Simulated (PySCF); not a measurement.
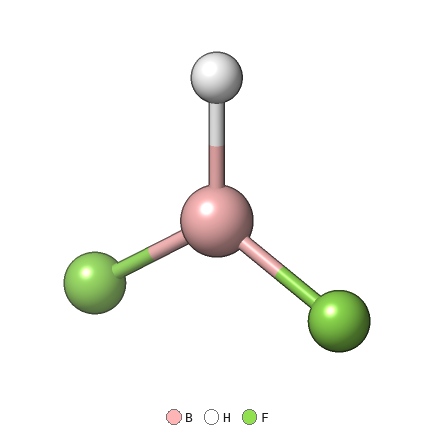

Figure made from data computed with PySCF.

The picture shows a molecular structure as a ball-and-stick model. Every bond is drawn as one stick, whatever its order.

Description:

The molecule is BF2H. This geometry has C2v symmetry. All atoms lie on one plane. Coordination: 1 B trigonal planar.

Timing: the PBE0-D4/def2-TZVP relaxation behind this (4 atoms in its input) took 65 s of wall time on 4 threads of Intel Xeon at 2.5 GHz. The host was shared, so the time is rough.
